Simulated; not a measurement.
**Molecular dynamics of C$_{2}$H$_{6}$BF (part 2 of 2)**

C$_{2}$H$_{6}$BF; RKS revPBE-d4/def2-SVP. The geometry comes from this level: PBE0-D4/def2-TZVP.

Geometry of the input (Å):
```
C  -0.8095  0.9970  -0.5269
B  -0.1002  -0.3883  -0.3871
C  0.8892  -0.7775  0.7583
F  -0.3585  -1.3123  -1.3189
H  -0.2125  1.8196  -0.1269
H  -1.7281  0.9670  0.0744
H  -1.1066  1.2237  -1.5526
H  1.9002  -0.4872  0.4421
H  0.9144  -1.8518  0.9512
H  0.6945  -0.2414  1.6895
```

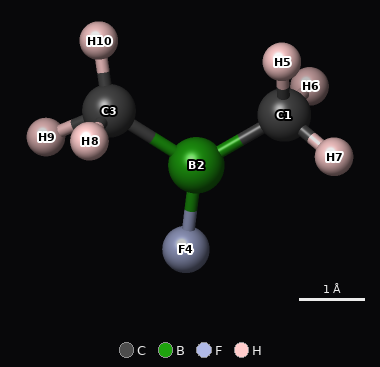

**Figure 1.** The geometry at step 20 of the log (ball-and-stick view, seen at a tilt; atoms are numbered from 1 in the order of the input).

Trajectory as extended XYZ, continued
```
10
Properties=species:S:1:pos:R:3:forces:R:3 step=10 time_fs=5.0 energy=-5561.09725 temperature=760.4
C    -0.8115    1.0192   -0.4531   -0.5876   1.2288  -0.0646
B    -0.1233   -0.3769   -0.4418    0.5320  -1.2101   2.0912
C     0.8993   -0.7327    0.7690    2.2616  -1.9113  -0.9162
F    -0.3797   -1.3769   -1.3492    0.1578   1.0845   0.4022
H    -0.2485    1.8885    0.0326   -0.2081  -1.0545  -0.3221
H    -1.8256    1.0136    0.1044    0.9647  -0.2008  -0.8969
H    -0.9277    1.2862   -1.5279   -0.5982   0.2866   0.1085
H     1.9551   -0.6007    0.2192   -1.4355   0.4340   0.9816
H     1.0954   -1.8549    0.9858   -0.8477   0.9376  -0.3913
H     0.9479   -0.2819    1.8032   -0.2390   0.4053  -0.9925
10
Properties=species:S:1:pos:R:3:forces:R:3 step=11 time_fs=5.5 energy=-5560.97805 temperature=719.9
C    -0.8116    1.0200   -0.4468   -0.4513   1.5272  -0.0661
B    -0.1236   -0.3760   -0.4446    0.4881  -1.3534   2.0825
C     0.9017   -0.7270    0.7671    2.3248  -2.4547  -0.4216
F    -0.3821   -1.3831   -1.3527    0.2027   1.2530   0.5300
H    -0.2430    1.8976    0.0494   -0.3632  -1.3170  -0.4579
H    -1.8291    1.0188    0.1050    0.9799  -0.2133  -0.9002
H    -0.9182    1.2980   -1.5235   -0.6025   0.2589   0.1984
H     1.9487   -0.6130    0.2109   -1.2998   0.4887   0.9428
H     1.1083   -1.8787    0.9936   -0.9797   1.5638  -0.5122
H     0.9696   -0.2768    1.8178   -0.2989   0.2468  -1.3957
10
Properties=species:S:1:pos:R:3:forces:R:3 step=12 time_fs=6.0 energy=-5560.86791 temperature=640.1
C    -0.8117    1.0209   -0.4405   -0.2691   1.7526  -0.1078
B    -0.1234   -0.3754   -0.4463    0.4220  -1.4811   2.0199
C     0.9041   -0.7213    0.7648    2.3038  -2.8488  -0.0350
F    -0.3847   -1.3896   -1.3563    0.2532   1.4302   0.6754
H    -0.2389    1.9042    0.0669   -0.4773  -1.5153  -0.5672
H    -1.8290    1.0228    0.1034    0.9066  -0.2240  -0.8538
H    -0.9103    1.3120   -1.5174   -0.5987   0.2238   0.2686
H     1.9397   -0.6245    0.2052   -1.1029   0.5407   0.8603
H     1.1178   -1.8976    0.9991   -1.0703   1.9841  -0.5887
H     0.9915   -0.2713    1.8271   -0.3673   0.1377  -1.6718
10
Properties=species:S:1:pos:R:3:forces:R:3 step=13 time_fs=6.5 energy=-5560.78380 temperature=612.8
C    -0.8119    1.0224   -0.4344   -0.0355   1.9017  -0.1903
B    -0.1231   -0.3749   -0.4479    0.3490  -1.5762   1.9452
C     0.9068   -0.7157    0.7623    2.1485  -3.1213   0.2492
F    -0.3872   -1.3963   -1.3600    0.3020   1.5990   0.8158
H    -0.2336    1.9086    0.0820   -0.5723  -1.6614  -0.6379
H    -1.8264    1.0248    0.1003    0.7699  -0.2210  -0.7666
H    -0.9035    1.3287   -1.5098   -0.5955   0.1808   0.3114
H     1.9269   -0.6346    0.2020   -0.8094   0.6001   0.7225
H     1.1247   -1.9103    0.9991   -1.1292   2.2361  -0.6101
H     1.0102   -0.2651    1.8312   -0.4274   0.0622  -1.8391
10
Properties=species:S:1:pos:R:3:forces:R:3 step=14 time_fs=7.0 energy=-5560.72482 temperature=586.9
C    -0.8125    1.0242   -0.4288    0.2119   1.9810  -0.2688
B    -0.1222   -0.3746   -0.4502    0.2707  -1.6467   1.8758
C     0.9101   -0.7104    0.7599    1.8700  -3.3111   0.4651
F    -0.3898   -1.4030   -1.3639    0.3513   1.7548   0.9464
H    -0.2283    1.9099    0.0951   -0.6406  -1.7512  -0.6686
H    -1.8234    1.0260    0.0965    0.6099  -0.2136  -0.6652
H    -0.8972    1.3486   -1.4999   -0.5979   0.1345   0.3062
H     1.9127   -0.6414    0.2031   -0.4256   0.6561   0.5219
H     1.1301   -1.9176    0.9957   -1.1661   2.3825  -0.5979
H     1.0267   -0.2584    1.8311   -0.4836   0.0137  -1.9148
10
Properties=species:S:1:pos:R:3:forces:R:3 step=15 time_fs=7.5 energy=-5560.69224 temperature=581.8
C    -0.8133    1.0264   -0.4236    0.4168   1.9584  -0.3028
B    -0.1212   -0.3745   -0.4525    0.1968  -1.6966   1.8130
C     0.9142   -0.7062    0.7581    1.4516  -3.4269   0.6543
F    -0.3926   -1.4095   -1.3680    0.3993   1.8991   1.0699
H    -0.2255    1.9073    0.1066   -0.6607  -1.7670  -0.6536
H    -1.8209    1.0259    0.0933    0.4610  -0.2055  -0.5713
H    -0.8920    1.3700   -1.4869   -0.6066   0.1013   0.2271
H     1.8975   -0.6453    0.2083    0.0629   0.7047   0.2486
H     1.1334   -1.9205    0.9908   -1.1824   2.4545  -0.5638
H     1.0420   -0.2505    1.8273   -0.5388  -0.0220  -1.9213
10
Properties=species:S:1:pos:R:3:forces:R:3 step=16 time_fs=8.0 energy=-5560.68234 temperature=602.2
C    -0.8139    1.0290   -0.4188    0.5338   1.8321  -0.3637
B    -0.1204   -0.3749   -0.4547    0.1300  -1.7121   1.7499
C     0.9185   -0.7029    0.7569    0.8865  -3.5071   0.8088
F    -0.3953   -1.4160   -1.3719    0.4429   2.0267   1.1841
H    -0.2256    1.9003    0.1146   -0.6163  -1.6903  -0.5737
H    -1.8194    1.0248    0.0911    0.3416  -0.1974  -0.4917
H    -0.8891    1.3930   -1.4729   -0.6125   0.0617   0.1352
H     1.8815   -0.6490    0.2163    0.6625   0.7501  -0.1007
H     1.1332   -1.9206    0.9843   -1.1799   2.4816  -0.5046
H     1.0563   -0.2403    1.8186   -0.5884  -0.0453  -1.8435
10
Properties=species:S:1:pos:R:3:forces:R:3 step=17 time_fs=8.5 energy=-5560.69956 temperature=641.2
C    -0.8146    1.0321   -0.4140    0.5907   1.5955  -0.4664
B    -0.1197   -0.3761   -0.4568    0.0659  -1.6908   1.6783
C     0.9229   -0.7007    0.7559    0.2948  -3.5476   0.8349
F    -0.3983   -1.4225   -1.3759    0.4832   2.1391   1.2916
H    -0.2270    1.8886    0.1202   -0.5173  -1.5232  -0.4334
H    -1.8186    1.0230    0.0884    0.2334  -0.1881  -0.4118
H    -0.8881    1.4173   -1.4580   -0.6118   0.0193   0.0357
H     1.8687   -0.6526    0.2238    1.2370   0.7852  -0.4481
H     1.1294   -1.9155    0.9770   -1.1582   2.4388  -0.4273
H     1.0681   -0.2294    1.8040   -0.6178  -0.0283  -1.6536
10
Properties=species:S:1:pos:R:3:forces:R:3 step=18 time_fs=9.0 energy=-5560.74205 temperature=745.2
C    -0.8151    1.0361   -0.4093    0.6053   1.2352  -0.5796
B    -0.1193   -0.3780   -0.4582    0.0123  -1.6382   1.5880
C     0.9274   -0.6998    0.7552   -0.2860  -3.5303   0.7151
F    -0.4010   -1.4293   -1.3796    0.5160   2.2418   1.3951
H    -0.2294    1.8733    0.1258   -0.3730  -1.2771  -0.2437
H    -1.8187    1.0201    0.0826    0.1152  -0.1767  -0.3076
H    -0.8903    1.4428   -1.4405   -0.5937  -0.0060  -0.1126
H     1.8591   -0.6546    0.2301    1.7519   0.8147  -0.7750
H     1.1245   -1.9042    0.9683   -1.1228   2.2992  -0.3282
H     1.0773   -0.2188    1.7844   -0.6252   0.0374  -1.3514
10
Properties=species:S:1:pos:R:3:forces:R:3 step=19 time_fs=9.5 energy=-5560.79331 temperature=748.1
C    -0.8154    1.0408   -0.4047    0.5752   0.7836  -0.6968
B    -0.1191   -0.3805   -0.4589   -0.0284  -1.5540   1.4833
C     0.9317   -0.6999    0.7546   -0.8482  -3.4491   0.4681
F    -0.4028   -1.4358   -1.3827    0.5375   2.3240   1.4848
H    -0.2321    1.8552    0.1325   -0.1943  -0.9719  -0.0185
H    -1.8197    1.0170    0.0733   -0.0072  -0.1677  -0.1832
H    -0.8952    1.4684   -1.4213   -0.5559  -0.0097  -0.3001
H     1.8520   -0.6548    0.2365    2.2139   0.8417  -1.0874
H     1.1188   -1.8880    0.9578   -1.0745   2.0555  -0.2021
H     1.0849   -0.2079    1.7607   -0.6181   0.1476  -0.9481
10
Properties=species:S:1:pos:R:3:forces:R:3 step=20 time_fs=10.0 energy=-5560.84699 temperature=750.2
C    -0.8153    1.0454   -0.4006    0.4986   0.2831  -0.8664
B    -0.1191   -0.3831   -0.4592   -0.0580  -1.4697   1.3666
C     0.9354   -0.7013    0.7537   -1.2892  -3.2670   0.0439
F    -0.4042   -1.4419   -1.3854    0.5506   2.3912   1.5622
H    -0.2349    1.8348    0.1394    0.0251  -0.6120   0.2478
H    -1.8207    1.0138    0.0629   -0.1299  -0.1599  -0.0623
H    -0.8991    1.4934   -1.4032   -0.5141  -0.0101  -0.4659
H     1.8488   -0.6521    0.2410    2.5155   0.8603  -1.3183
H     1.1125   -1.8665    0.9473   -1.0072   1.6661  -0.0592
H     1.0897   -0.1977    1.7338   -0.5914   0.3179  -0.4482
10
Properties=species:S:1:pos:R:3:forces:R:3 step=21 time_fs=10.5 energy=-5560.88688 temperature=730.9
C    -0.8149    1.0497   -0.3968    0.3277  -0.2223  -1.1529
B    -0.1192   -0.3855   -0.4589   -0.0798  -1.4050   1.2245
C     0.9381   -0.7034    0.7526   -1.5593  -2.9728  -0.5379
F    -0.4052   -1.4479   -1.3882    0.5604   2.4590   1.6420
H    -0.2388    1.8135    0.1458    0.2980  -0.1985   0.5667
H    -1.8220    1.0099    0.0538   -0.2210  -0.1500   0.0292
H    -0.9013    1.5187   -1.3882   -0.4710  -0.0466  -0.5334
H     1.8494   -0.6465    0.2431    2.6151   0.8617  -1.4425
H     1.1057   -1.8422    0.9382   -0.9170   1.1360   0.0948
H     1.0931   -0.1874    1.7054   -0.5531   0.5384   0.1096
10
Properties=species:S:1:pos:R:3:forces:R:3 step=22 time_fs=11.0 energy=-5560.90954 temperature=704.7
C    -0.8144    1.0532   -0.3932    0.1156  -0.6687  -1.5525
B    -0.1191   -0.3878   -0.4578   -0.0973  -1.3506   1.0563
C     0.9407   -0.7056    0.7513   -1.6229  -2.5468  -1.2767
F    -0.4061   -1.4535   -1.3910    0.5705   2.5246   1.7270
H    -0.2421    1.7925    0.1521    0.5800   0.2179   0.9017
H    -1.8236    1.0052    0.0444   -0.2994  -0.1375   0.1097
H    -0.9029    1.5434   -1.3769   -0.4178  -0.1300  -0.4885
H     1.8548   -0.6384    0.2418    2.4662   0.8346  -1.4241
H     1.0967   -1.8168    0.9287   -0.7928   0.4691   0.2683
H     1.0946   -0.1768    1.6775   -0.5019   0.7874   0.6786
10
Properties=species:S:1:pos:R:3:forces:R:3 step=23 time_fs=11.5 energy=-5560.91505 temperature=722.4
C    -0.8141    1.0563   -0.3900   -0.0457  -0.9986  -1.9522
B    -0.1191   -0.3902   -0.4564   -0.1152  -1.2943   0.8802
C     0.9435   -0.7080    0.7497   -1.4808  -1.9466  -2.1594
F    -0.4069   -1.4589   -1.3934    0.5772   2.5778   1.8026
H    -0.2421    1.7730    0.1599    0.8043   0.5560   1.1830
H    -1.8250    1.0027    0.0347   -0.3849  -0.1304   0.1981
H    -0.9058    1.5684   -1.3673   -0.3495  -0.2361  -0.3915
H     1.8652   -0.6264    0.2355    2.0677   0.7719  -1.2558
H     1.0864   -1.7913    0.9180   -0.6333  -0.3514   0.4612
H     1.0937   -0.1661    1.6506   -0.4399   1.0517   1.2339
10
Properties=species:S:1:pos:R:3:forces:R:3 step=24 time_fs=12.0 energy=-5560.89961 temperature=701.7
C    -0.8140    1.0591   -0.3879   -0.1770  -1.1906  -2.2521
B    -0.1195   -0.3928   -0.4558   -0.1203  -1.2412   0.7177
C     0.9458   -0.7109    0.7479   -1.1642  -1.1491  -3.0812
F    -0.4072   -1.4644   -1.3955    0.5755   2.6183   1.8611
H    -0.2386    1.7556    0.1685    0.9392   0.7752   1.3732
H    -1.8276    1.0032    0.0253   -0.4239  -0.1311   0.2767
H    -0.9120    1.5936   -1.3580   -0.2658  -0.3462  -0.2906
H     1.8802   -0.6094    0.2263    1.4747   0.6655  -0.9716
H     1.0771   -1.7673    0.9076   -0.4508  -1.2874   0.6595
H     1.0907   -0.1546    1.6261   -0.3876   1.2865   1.7071
10
Properties=species:S:1:pos:R:3:forces:R:3 step=25 time_fs=12.5 energy=-5560.87415 temperature=751.1
C    -0.8144    1.0619   -0.3866   -0.2778  -1.2809  -2.3832
B    -0.1210   -0.3963   -0.4561   -0.1061  -1.1754   0.5738
C     0.9479   -0.7143    0.7458   -0.7335  -0.1963  -3.8441
F    -0.4071   -1.4699   -1.3975    0.5620   2.6428   1.9014
H    -0.2314    1.7397    0.1797    0.9602   0.8616   1.4437
H    -1.8324    1.0053    0.0171   -0.3854  -0.1317   0.3324
H    -0.9206    1.6167   -1.3486   -0.1729  -0.4294  -0.2175
H     1.8995   -0.5892    0.2164    0.7839   0.5098  -0.6295
H     1.0685   -1.7481    0.8991   -0.2638  -2.2024   0.8457
H     1.0864   -0.1396    1.6052   -0.3666   1.4019   1.9772
10
Properties=species:S:1:pos:R:3:forces:R:3 step=26 time_fs=13.0 energy=-5560.85354 temperature=741.1
C    -0.8151    1.0648   -0.3851   -0.2903  -1.2489  -2.3807
B    -0.1223   -0.4002   -0.4565   -0.1039  -1.1043   0.4202
C     0.9497   -0.7186    0.7430   -0.2743   0.8518  -4.2259
F    -0.4071   -1.4755   -1.3995    0.5469   2.6597   1.9339
H    -0.2203    1.7240    0.1951    0.8504   0.8170   1.3849
H    -1.8385    1.0063    0.0101   -0.3058  -0.1274   0.3766
H    -0.9304    1.6401   -1.3388   -0.0728  -0.5107  -0.1333
H     1.9202   -0.5694    0.2065    0.1359   0.3262  -0.3060
H     1.0594   -1.7359    0.8924   -0.0984  -2.9541   1.0095
H     1.0814   -0.1193    1.5894   -0.3876   1.2908   1.9208
10
Properties=species:S:1:pos:R:3:forces:R:3 step=27 time_fs=13.5 energy=-5560.84241 temperature=845.3
C    -0.8165    1.0678   -0.3839   -0.2036  -1.0873  -2.2717
B    -0.1229   -0.4042   -0.4568   -0.1287  -1.0270   0.2457
C     0.9507   -0.7230    0.7395    0.1843   1.9035  -4.2122
F    -0.4069   -1.4809   -1.4014    0.5342   2.6733   1.9641
H    -0.2069    1.7097    0.2143    0.6120   0.6571   1.2043
H    -1.8459    1.0054    0.0027   -0.2006  -0.1191   0.4164
H    -0.9410    1.6656   -1.3286    0.0357  -0.6124  -0.0241
H     1.9398   -0.5492    0.1961   -0.4291   0.1278  -0.0207
H     1.0498   -1.7302    0.8868    0.0371  -3.4554   1.1373
H     1.0761   -0.0939    1.5790   -0.4415   0.9394   1.5609
10
Properties=species:S:1:pos:R:3:forces:R:3 step=28 time_fs=14.0 energy=-5560.83391 temperature=857.2
C    -0.8180    1.0714   -0.3833   -0.0755  -0.8852  -2.0298
B    -0.1234   -0.4088   -0.4570   -0.1666  -0.9225   0.0606
C     0.9516   -0.7267    0.7351    0.6118   2.7324  -3.9978
F    -0.4061   -1.4861   -1.4033    0.5180   2.6768   1.9877
H    -0.1921    1.6971    0.2362    0.2834   0.4302   0.9254
H    -1.8548    1.0042   -0.0046   -0.0487  -0.1094   0.4421
H    -0.9532    1.6916   -1.3178    0.1500  -0.7040   0.0662
H     1.9583   -0.5275    0.1840   -0.9195  -0.0771   0.2361
H     1.0412   -1.7304    0.8834    0.1398  -3.6242   1.2109
H     1.0687   -0.0660    1.5713   -0.4927   0.4829   1.0986
10
Properties=species:S:1:pos:R:3:forces:R:3 step=29 time_fs=14.5 energy=-5560.82659 temperature=927.8
C    -0.8194    1.0752   -0.3835    0.1178  -0.6825  -1.7516
B    -0.1237   -0.4140   -0.4570   -0.2066  -0.8040  -0.1406
C     0.9525   -0.7300    0.7300    1.0017   3.0714  -3.6823
F    -0.4048   -1.4910   -1.4052    0.4981   2.6716   2.0065
H    -0.1770    1.6852    0.2593   -0.0744   0.1995   0.6076
H    -1.8623    1.0021   -0.0132    0.0599  -0.1019   0.4846
H    -0.9657    1.7179   -1.3066    0.2672  -0.7968   0.1463
H     1.9765   -0.5064    0.1715   -1.3413  -0.2756   0.4643
H     1.0337   -1.7393    0.8824    0.1959  -3.2998   1.2023
H     1.0579   -0.0380    1.5641   -0.5183   0.0181   0.6628
10
Properties=species:S:1:pos:R:3:forces:R:3 step=30 time_fs=15.0 energy=-5560.81756 temperature=962.1
C    -0.8207    1.0789   -0.3840    0.3870  -0.4736  -1.4336
B    -0.1241   -0.4199   -0.4566   -0.2384  -0.6765  -0.3508
C     0.9532   -0.7325    0.7242    1.3540   2.8090  -3.2819
F    -0.4029   -1.4957   -1.4072    0.4731   2.6601   2.0222
H    -0.1624    1.6748    0.2846   -0.4561  -0.0403   0.2491
H    -1.8683    0.9995   -0.0226    0.1183  -0.0932   0.5320
H    -0.9745    1.7440   -1.2957    0.3701  -0.8890   0.2186
H     1.9941   -0.4856    0.1594   -1.6953  -0.4622   0.6516
H     1.0286   -1.7590    0.8835    0.2079  -2.4149   1.0952
H     1.0457   -0.0102    1.5559   -0.5204  -0.4195   0.2977
```

Key numbers

| quantity | value |
| --- | --- |
| outcome | finished |
| mean temperature over the second half | 751 K |
| trajectory | 30 steps, 15 fs |
| ensemble | nvt_langevin |
| temperature in the input | 1500 K |
| time step | 0.5 fs |
| potential energy (last step) | −5560.8176 eV |
| mean-field energy (last step) | −5560.3600 eV |
| dispersion energy (last step) | −0.4576 eV |
| SCF solution under orbital rotations (last step) | stable |
| largest force (length of the vector) (last step) | 4.527 eV/Å |
| dipole moment (last step) | 1.61 D |
| hardware | 4 threads of Arm Neoverse V2, 23 GiB of memory available, shared host |
| wall time | 18 s (CPU time 63 s) |
| peak memory | 0.12 GiB |

Notes

So short a trajectory is not equilibrated. The logged temperature at the start can lie below the typed one, since it is counted over all degrees of freedom. The mean temperature stays far from the 1500 K of the thermostat over the second half: the run isn't equilibrated.
